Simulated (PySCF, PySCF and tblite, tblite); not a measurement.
# C₅H₁₀N₂: a path driven as rotation about a bond, and NMR exchange, part 2 of 2

PySCF and tblite. Atoms count from 0. Earlier steps stand in the parts before.

## Step 9: Shieldings, end: revPBE/pcSseg-1

The job: settings as JSON, then the geometry in Å.

```
{"job": {"kind": "nmr", "xc": "revPBE", "basis": "pcSseg-1", "pop": false}, "charge": 0, "multiplicity": 1}
C     -2.662410     0.457991     0.287541
C     -1.374027    -0.352663     0.349973
N     -0.283215     0.457577    -0.101243
C      0.893864     0.009602    -0.183508
C      1.324651    -1.395959     0.153669
C      1.951201     0.908993    -0.680279
N      1.959301     2.130707    -0.396386
H     -2.853864     0.772006    -0.734572
H     -2.566868     1.346077     0.905093
H     -3.502271    -0.135161     0.641193
H     -1.194244    -0.690218     1.380506
H     -1.468359    -1.256273    -0.270003
H      2.395308    -1.529270     0.026652
H      0.796908    -2.107190    -0.483217
H      1.058199    -1.618953     1.186732
H      2.716543     0.397772    -1.288047
H      2.729882     2.669182    -0.787839
```

Standard output:

```text
coarse grid: 13760 points
cycle   1  E = -305.7342902885  dE =  6.446e-01  |g| = 6.472e-01  |ddm| = 3.680e+00
cycle   2  E = -305.4626339456  dE =  2.717e-01  |g| = 1.241e+00  |ddm| = 2.602e+00
cycle   3  E = -305.8135386502  dE = -3.509e-01  |g| = 3.552e-01  |ddm| = 1.867e+00
cycle   4  E = -305.8433883486  dE = -2.985e-02  |g| = 4.948e-02  |ddm| = 3.024e-01
cycle   5  E = -305.8437893097  dE = -4.010e-04  |g| = 2.825e-02  |ddm| = 6.045e-02
cycle   6  E = -305.8439362098  dE = -1.469e-04  |g| = 1.317e-02  |ddm| = 3.184e-02
cycle   7  E = -305.8439757660  dE = -3.956e-05  |g| = 2.239e-03  |ddm| = 1.313e-02
cycle   8  E = -305.8439769645  dE = -1.198e-06  |g| = 3.745e-04  |ddm| = 2.388e-03
final grid: 131744 points
cycle   9  E = -305.8851772013  dE = -5.482e-05  |g| = 1.347e-02  |ddm| = 4.592e-02
cycle  10  E = -305.8851145216  dE =  6.268e-05  |g| = 2.101e-02  |ddm| = 3.407e-02
cycle  11  E = -305.8852160576  dE = -1.015e-04  |g| = 5.577e-03  |ddm| = 2.310e-02
cycle  12  E = -305.8852234216  dE = -7.364e-06  |g| = 4.248e-04  |ddm| = 4.706e-03
cycle  13  E = -305.8852234508  dE = -2.926e-08  |g| = 2.125e-04  |ddm| = 4.748e-04
cycle  14  E = -305.8852234583  dE = -7.472e-09  |g| = 1.057e-04  |ddm| = 2.513e-04
cycle  15  E = -305.8852234608  dE = -2.448e-09  |g| = 3.414e-05  |ddm| = 1.203e-04
cycle  16  E = -305.8852234611  dE = -2.865e-10  |g| = 4.510e-06  |ddm| = 4.131e-05
converged SCF energy = -305.8852234611

GIAO shielding tensors (ppm)
atom      isotropic    diamagn.    paramagn.     s11        s22        s33       span
  0 C      161.859     245.262     -83.403    146.672    159.841    179.065     32.393
  1 C      130.793     250.104    -119.311    118.086    125.600    148.694     30.608
  2 N     -148.020     332.701    -480.721   -544.672   -119.376    219.987    764.659
  3 C       16.705     256.632    -239.926    -79.118     14.525    114.710    193.829
  4 C      165.961     251.904     -85.943    149.382    169.613    178.887     29.505
  5 C       14.670     251.185    -236.514    -78.825     17.663    105.173    183.997
  6 N     -110.714     316.401    -427.115   -491.838    -68.484    228.180    720.017
  7 H       30.032      29.821       0.211     27.053     28.099     34.944      7.891
  8 H       29.945      29.808       0.137     26.793     27.843     35.199      8.406
  9 H       30.494      28.020       2.474     26.602     28.516     36.362      9.760
 10 H       28.303      32.668      -4.365     23.765     29.505     31.638      7.874
 11 H       28.288      32.703      -4.414     23.633     29.583     31.649      8.016
 12 H       29.773      30.365      -0.592     26.925     28.466     33.928      7.004
 13 H       29.915      31.188      -1.273     25.847     28.906     34.992      9.144
 14 H       29.930      31.209      -1.280     26.021     29.221     34.547      8.527
 15 H       22.955      29.660      -6.705     21.156     22.050     25.658      4.501
 16 H       20.056      27.674      -7.618      9.474     24.583     26.112     16.638
```

Wall time 76 s (1 thread of AMD EPYC, shared host); peak memory 0.59 GiB.

In short: HOMO -5.36 eV, LUMO -2.10 eV; dipole 2.91 D.

## Step 10: The path in numbers

The job: settings as JSON, then the geometry in Å.

```
{"job": {"smiles": "CC/N=C(\\C)C=N", "charge": 0, "mult": 1, "motion": "rotation", "what": "imine", "atoms": [5, 6], "drives": [{"terms": [["t", [3, 5, 6, 16], 0.5], ["t", [15, 5, 6, 16], 0.5]], "by": 180, "n": 12}], "study": "path", "level": {"kind": "nmr", "xc": "revPBE", "basis": "pcSseg-1"}, "fields": [200, 300, 700], "first": 5, "seed": 16, "kind": "path"}, "charge": 0, "multiplicity": 1}
C     -2.517619     0.632638     0.131903
C     -1.305155    -0.287152     0.202374
N     -0.120590     0.460250    -0.086659
C      1.031320    -0.068439    -0.095385
C      1.335184    -1.512018     0.185311
C      2.156595     0.837079    -0.414139
N      2.066242     2.063886    -0.670411
H     -2.596132     1.067634    -0.860736
H     -2.415372     1.438986     0.853096
H     -3.426322     0.076660     0.348278
H     -1.234424    -0.740949     1.201441
H     -1.417703    -1.113020    -0.514782
H      2.400031    -1.716193     0.118884
H      0.804502    -2.145120    -0.527117
H      0.981416    -1.776765     1.182679
H      3.149311     0.394957    -0.426457
H      1.101717     2.399597    -0.638192
```

Standard output:

```text
stationary points (kcal/mol above the start)
  n  kind          group   xTB      DFT    lowest mode
  0  minimum      Cs       0.00     0.00      46.9
  1  saddle       Cs      25.19    31.37   -1111.8
  2  minimum      C1       5.62     6.60      39.2

GFN2-xTB energies: T/K, barrier G, reaction G (kcal/mol), k forward, k back (1/s)
 150.00    23.03     5.14   8.66e-22   1.32e-14
 200.00    23.02     5.12   2.95e-13   5.81e-08
 250.00    23.00     5.11   4.12e-08     0.0006
 298.15    22.97     5.10   9.01e-05      0.245
 350.00    22.94     5.08     0.0344       25.7
 400.00    22.92     5.07       2.51        744
 500.00    22.86     5.06   1.06e+03    8.6e+04

revPBE/pcSseg-1 + D3(BJ) energies: T/K, barrier G, reaction G (kcal/mol), k forward, k back (1/s)
 150.00    29.21     6.11    8.6e-31   3.47e-22
 200.00    29.19     6.10   5.22e-20    1.2e-13
 250.00    29.17     6.08   1.63e-13    1.7e-08
 298.15    29.15     6.07   2.66e-09   3.76e-05
 350.00    29.12     6.06   4.76e-06     0.0145
 400.00    29.10     6.05    0.00106       1.07
 500.00    29.04     6.03       2.11        458
```

Barriers by level (kcal/mol; entropies in cal/(mol K)). Zero-point and thermal terms come from xTB in every row. ΔG‡ leaves symmetry out; the rate counts one path; effective ΔG‡, where given, is the barrier that would give that rate by Eyring's equation alone:

| level | ΔE‡ | with zero-point | ΔH‡ | ΔS‡ | ΔG‡ (298 K) | ΔE of reaction | k at 298 K (1/s) | effective ΔG‡ |
| --- | --- | --- | --- | --- | --- | --- | --- | --- |
| GFN2-xTB | 25.19 | 23.08 | 23.22 | 0.8 | 22.97 | 5.62 | 9e-05 | 22.97 |
| revPBE/pcSseg-1 + D3(BJ) | 31.37 | 29.26 | 29.40 | 0.8 | 29.15 | 6.60 | 2.7e-09 | 29.15 |

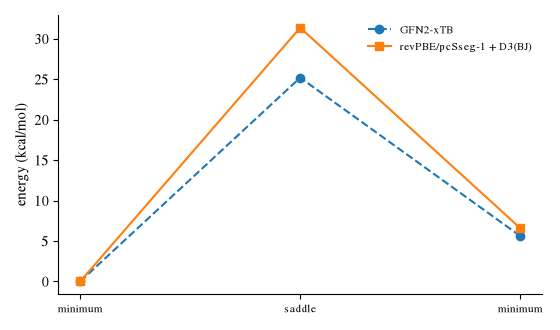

The xTB stationary points, at both levels.

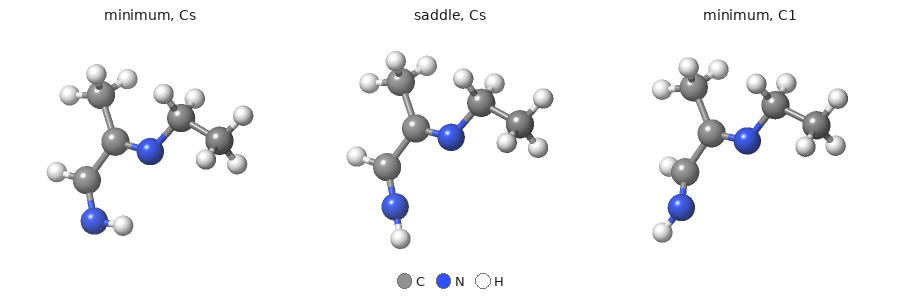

The stationary points in order.

Sites that the driver pairs across this motion, and where their lines would merge (no couplings; faster rotations or exchange between molecules can average them sooner):

| nucleus | sites: shielding (ppm) | proton frequency (MHz) | spread (Hz) | coalescence (K) | lines at 298 K |
| --- | --- | --- | --- | --- | --- |
| ¹³C | C3: 25.0; C3 (end): 16.7 | 700 | 1460 | not given | – |
| ¹⁵N | N2: -128.1; N2 (end): -148.0 | 700 | 1411 | not given | – |
| ¹H | H16: 18.77; H16 (end): 20.06 | 700 | 897 | not given | – |
| ¹⁵N | N6: -99.9; N6 (end): -110.7 | 700 | 766 | not given | – |
| ¹H | H15: 23.66; H15 (end): 22.95 | 700 | 496 | not given | – |
| ¹³C | C5: 17.4; C5 (end): 14.7 | 700 | 474 | not given | – |
| ¹³C | C4: 164.0; C4 (end): 166.0 | 700 | 339 | not given | – |
| ¹³C | C1: 131.1; C1 (end): 130.8 | 700 | 59 | not given | – |

A dash: the driver gave no coalescence for this row (it judged the minor form too scarce).

Rows that set an atom against itself at the end compare its shielding in the two forms.

## Step 11: Nudged elastic band

The job: settings as JSON, then the geometry in Å.

```
{"job": {"start": "idpp", "steps": 6, "xc": "GFN2-xTB", "basis": "xTB", "kind": "neb"}, "charge": 0, "multiplicity": 1}
C     -2.517619     0.632638     0.131903
C     -1.305155    -0.287152     0.202374
N     -0.120590     0.460250    -0.086659
C      1.031320    -0.068439    -0.095385
C      1.335184    -1.512018     0.185311
C      2.156595     0.837079    -0.414139
N      2.066242     2.063886    -0.670411
H     -2.596132     1.067634    -0.860736
H     -2.415372     1.438986     0.853096
H     -3.426322     0.076660     0.348278
H     -1.234424    -0.740949     1.201441
H     -1.417703    -1.113020    -0.514782
H      2.400031    -1.716193     0.118884
H      0.804502    -2.145120    -0.527117
H      0.981416    -1.776765     1.182679
H      3.149311     0.394957    -0.426457
H      1.101717     2.399597    -0.638192
```

Standard output:

```text
image   E - E0 / eV
  0       0.0000
  1       0.0718
  2       0.4065
  3       1.3619
  4       0.6703
  5       0.3095
  6       0.2437
```

This input is unsound on purpose: too few band steps.

The run did not converge, so its numbers are no properties of the molecule.

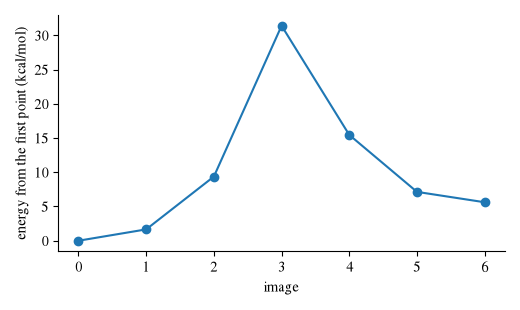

Energy along the band.

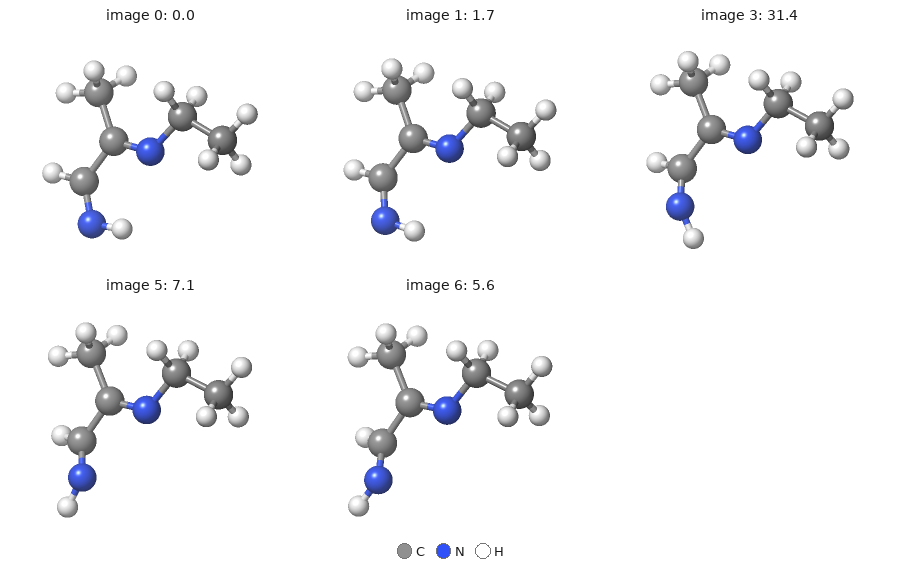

Images along the band, with energies in kcal/mol.

## Step 12: Outcome

This closing draws on all 2 parts.

| quantity | value |
| --- | --- |
| barrier (revPBE/pcSseg-1 + D3(BJ)) | ΔE‡ 31.4, ΔG‡(298 K) 29.1 kcal/mol |
| barrier (GFN2-xTB) | ΔE‡ 25.2 kcal/mol |
| rate at 298 K | 2.7e-09 s⁻¹ |
| end of the path | 6.6 kcal/mol from the start |
| stages that failed or stayed incomplete | 3 |

The saddle has a nearly straight angle, C5–N6–H16 (178°), which it lacks at the start: the motion passes through an in-plane inversion or a T-shaped form rather than a plain rotation or pyramidal inversion. The barrier is 31.4 kcal/mol at the DFT level (xTB: 25.2); with thermal terms and the count of paths the DFT value gives a rate of 2.7e-09 s⁻¹ at 298 K. An error of 1.4 kcal/mol changes that rate tenfold. The moving atom is hydrogen and the barrier is narrow, so tunnelling, which is left out, should speed the exchange.
